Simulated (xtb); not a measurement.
## Energy and gradient calculation, with input and output: C4H7BrSi (charge +1)

The run: energy and gradient calculation of C4H7BrSi, charge +1, multiplicity 2. Method and program: GFN0-xTB (xtb 6.7.1).

The geometry is that of the parent species in another charge or spin state. The geometry comes from this level: GFN2-xTB.

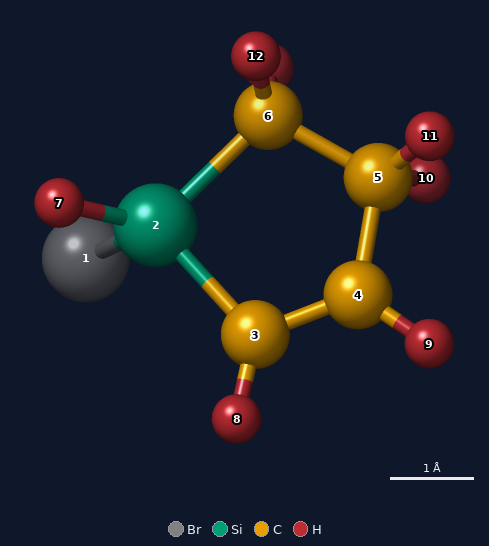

**Figure 1.** The structure (ball-and-stick view, seen at a tilt; atoms are numbered from 1 in the order of the input).

### The input (in.coord)
```
$coord angs
    -1.4673000     2.8207000     0.3566700  Br
    -0.7951900     0.7811700     0.9748500  Si
    -1.3996700    -0.5523600    -0.1848100  C
    -0.3870500    -1.0535100    -0.8849900  C
     0.9899100    -0.5051800    -0.6807000  C
     1.0208200     0.4701700     0.5077300  C
    -1.1460400     0.6968900     2.3853400  H
    -2.4134500    -0.8945600    -0.3107500  H
    -0.5043500    -1.8339700    -1.6253000  H
     1.2915600     0.0051000    -1.6012300  H
     1.6961600    -1.3270000    -0.5356400  H
     1.5471300     0.0162200     1.3463200  H
     1.5674600     1.3763400     0.2525100  H
$end
```

### File xcontrol
```
$chrg 1
$spin 1
$end
```

Hardware: 1 thread of Intel Xeon @ 2.50GHz (Skylake/Cascade Lake), 192 GiB of memory available, shared host.

Launch command:
```bash
xtb in.coord --grad --input xcontrol --gfn 0 --parallel 1 | tee in.out
```

### What the program printed
```
* xtb version 6.7.1
   ID    Z sym.   atoms
    1   35 Br     1
    2   14 Si     2
    3    6 C      3-6
    4    1 H      7-13

           -------------------------------------------------
          |                Calculation Setup                |
           -------------------------------------------------

          program call               : xtb in.coord --grad --input xcontrol --gfn 0 --parallel 1
          coordinate file            : in.coord
          omp threads                :                     1

           -------------------------------------------------
          |                 G F N 0 - x T B                 |
           -------------------------------------------------

      * Hamiltonian:
        H0-scaling (s, p, d)           2.000000    2.486800    2.270000
        zeta-weighting                 1.000000
      * Dispersion:
        s8                             2.850000
        a1                             0.800000
        a2                             4.600000
        s9                             0.000000
      * Repulsion:
        kExp                           1.500000
        rExp                           1.000000
      * Coulomb:
        alpha                          0.000000
        third order                    atomic
        anisotropic                    false
      * Polar bond correction:
        rad-shift                      0.053700
        strength                      -0.012900
        en-exp                         3.484700
        en-scale                       0.509700

          ...................................................
          :                      SETUP                      :
          :.................................................:
          :  # basis functions                  50          :
          :  # atomic orbitals                  48          :
          :  # shells                           28          :
          :  # electrons                        33          :
          :  electronic temp.          300.0000000     K    :
          :  accuracy                    1.0000000          :
          :  -> integral cutoff          0.2500000E+02      :
          :  -> integral neglect         0.1000000E-07      :
          ...................................................
  Checking positiv definite overlap ...  done.

         #    Occupation            Energy/Eh            Energy/eV
      -------------------------------------------------------------
         1        2.0000           -0.7322538             -19.9256
       ...           ...                  ...                  ...
        11        2.0000           -0.4925308             -13.4024
        12        2.0000           -0.4574443             -12.4477
        13        2.0000           -0.4449423             -12.1075
        14        2.0000           -0.4375822             -11.9072
        15        1.9999           -0.4345955             -11.8259
        16        1.8786           -0.4276374             -11.6366
        17        1.1215           -0.4238773             -11.5343 (HOMO)
        18                         -0.2768461              -7.5334 (LUMO)
        19                         -0.2234694              -6.0809
        20                         -0.2188177              -5.9543
        21                         -0.1825467              -4.9673
        22                         -0.1462723              -3.9803
       ...                                ...                  ...
        48                          0.9715175              26.4363
      -------------------------------------------------------------
                  HL-Gap            0.1470312 Eh            4.0009 eV
             Fermi-level            0.0000000 Eh            0.0000 eV

 EHT (total)                   0 d,  0 h,  0 min,  0.011 sec
 EHT setup                      ...        0 min,  0.000 sec (  1.570%)
 Coordination number            ...        0 min,  0.000 sec (  0.674%)
 EEQ model density              ...        0 min,  0.000 sec (  0.966%)
 D4 Dispersion                  ...        0 min,  0.000 sec (  2.735%)
 Integral evaluation            ...        0 min,  0.003 sec ( 30.960%)
 Cholesky factorization         ...        0 min,  0.000 sec (  0.930%)
 Zeroth order Hamiltonian       ...        0 min,  0.001 sec (  9.002%)
 Gradient calculation           ...        0 min,  0.006 sec ( 50.200%)

         :::::::::::::::::::::::::::::::::::::::::::::::::::::
         ::                     SUMMARY                     ::
         :::::::::::::::::::::::::::::::::::::::::::::::::::::
         :: total energy             -16.023473855394 Eh    ::
         :: gradient norm              0.034870221843 Eh/a0 ::
         :: HOMO-LUMO gap              4.000922634496 eV    ::
         ::.................................................::
         :: H0 energy                -17.545318916154 Eh    ::
         :: repulsion energy           0.239714170289 Eh    ::
         :: electrostat energy         1.286129980460 Eh    ::
         :: -> Gsolv                   0.000000000000 Eh    ::
         ::    -> Gsasa                0.000000000000 Eh    ::
         ::    -> Gshift               0.000000000000 Eh    ::
         :: dispersion energy         -0.003999089989 Eh    ::
         :: short-range corr.          0.000000000000 Eh    ::
         :: add. restraining           0.000000000000 Eh    ::
         :: total charge               1.000000000000 e     ::
         :::::::::::::::::::::::::::::::::::::::::::::::::::::

           -------------------------------------------------
          |                Property Printout                |
           -------------------------------------------------

    * Orbital Energies and Occupations

         #    Occupation            Energy/Eh            Energy/eV
      -------------------------------------------------------------
         1        2.0000           -0.7322538             -19.9256
       ...           ...                  ...                  ...
         5        2.0000           -0.5785351             -15.7427
         6        2.0000           -0.5722043             -15.5705
         7        2.0000           -0.5547178             -15.0946
         8        2.0000           -0.5495856             -14.9550
         9        2.0000           -0.5046448             -13.7321
        10        2.0000           -0.5011188             -13.6361
        11        2.0000           -0.4925308             -13.4024
        12        2.0000           -0.4574443             -12.4477
        13        2.0000           -0.4449423             -12.1075
        14        2.0000           -0.4375822             -11.9072
        15        1.9999           -0.4345955             -11.8259
        16        1.8786           -0.4276374             -11.6366
        17        1.1215           -0.4238773             -11.5343 (HOMO)
        18                         -0.2768461              -7.5334 (LUMO)
        19                         -0.2234694              -6.0809
        20                         -0.2188177              -5.9543
        21                         -0.1825467              -4.9673
        22                         -0.1462723              -3.9803
        23                         -0.1298677              -3.5339
        24                         -0.1218801              -3.3165
        25                         -0.1166046              -3.1730
        26                         -0.1120867              -3.0500
        27                         -0.1014658              -2.7610
        28                         -0.0754856              -2.0541
       ...                                ...                  ...
        48                          0.9715175              26.4363
      -------------------------------------------------------------
                  HL-Gap            0.1470312 Eh            4.0009 eV
             Fermi-level            0.0000000 Eh            0.0000 eV

     #   Z          covCN         q      C6AA      α(0)
     1  35 Br       0.827    -0.162   184.895    21.938
     2  14 Si       3.659     0.610   133.905    21.408
     3   6 C        2.795    -0.273    37.410     9.987
     4   6 C        2.999    -0.018    29.961     8.951
     5   6 C        3.854    -0.080    24.619     7.144
     6   6 C        3.702    -0.398    32.783     8.282
     7   1 H        0.920     0.038     2.476     2.461
     8   1 H        0.926     0.261     0.838     1.431
     9   1 H        0.925     0.198     1.110     1.647
    10   1 H        0.924     0.181     1.203     1.715
    11   1 H        0.924     0.176     1.228     1.733
    12   1 H        0.925     0.226     0.976     1.545
    13   1 H        0.925     0.242     0.909     1.491

 Mol. C6AA /au·bohr⁶  :       3019.038145
 Mol. C8AA /au·bohr⁸  :     123342.436968
 Mol. α(0) /au        :         89.733576

Wiberg/Mayer (AO) data.
largest (>0.10) Wiberg bond orders for each atom

 ---------------------------------------------------------------------------
     #   Z sym  total        # sym  WBO       # sym  WBO       # sym  WBO
 ---------------------------------------------------------------------------
     1  35 Br   1.460 --     2 Si   1.146     6 C    0.148     3 C    0.102
     2  14 Si   3.780 --     1 Br   1.146     7 H    0.872     3 C    0.842
                             6 C    0.752
     3   6 C    3.893 --     4 C    1.887     8 H    0.959     2 Si   0.842
                             1 Br   0.102
     4   6 C    3.964 --     3 C    1.887     5 C    1.027     9 H    0.958
     5   6 C    3.983 --     4 C    1.027     6 C    0.998    10 H    0.959
                            11 H    0.957
     6   6 C    3.874 --     5 C    0.998    13 H    0.959    12 H    0.950
                             2 Si   0.752     1 Br   0.148
     7   1 H    0.931 --     2 Si   0.872
     8   1 H    0.990 --     3 C    0.959
     9   1 H    0.982 --     4 C    0.958
    10   1 H    0.987 --     5 C    0.959
    11   1 H    0.979 --     5 C    0.957
    12   1 H    0.985 --     6 C    0.950
    13   1 H    0.987 --     6 C    0.959
 ---------------------------------------------------------------------------

Topologies differ in total number of bonds
Writing topology from bond orders to xtbtopo.mol

 dipole moment from electron density (au)
     X       Y       Z
  -0.9387   1.9853   0.7685  total (Debye):    5.914

           -------------------------------------------------
          | TOTAL ENERGY              -16.023473855394 Eh   |
          | GRADIENT NORM               0.034870221843 Eh/α |
          | HOMO-LUMO GAP               4.000922634496 eV   |
           -------------------------------------------------

------------------------------------------------------------------------
------------------------------------------------------------------------
 total:
 *  cpu-time:     0 d,  0 h,  0 min,  0.037 sec
 * ratio c/w:     0.999 speedup
 SCF:
 *  cpu-time:     0 d,  0 h,  0 min,  0.011 sec
 * ratio c/w:     1.000 speedup
```

### Standard error
```
normal termination of xtb
```

### Summary

| quantity | value |
| --- | --- |
| outcome | converged |
| electrons treated | 33 |
| total energy | −16.023474 hartree |
| dispersion energy | −0.003999 hartree |
| basis functions | 50 |
| largest force | 1.199 eV/Å |
| peak memory | 0.071 GiB |
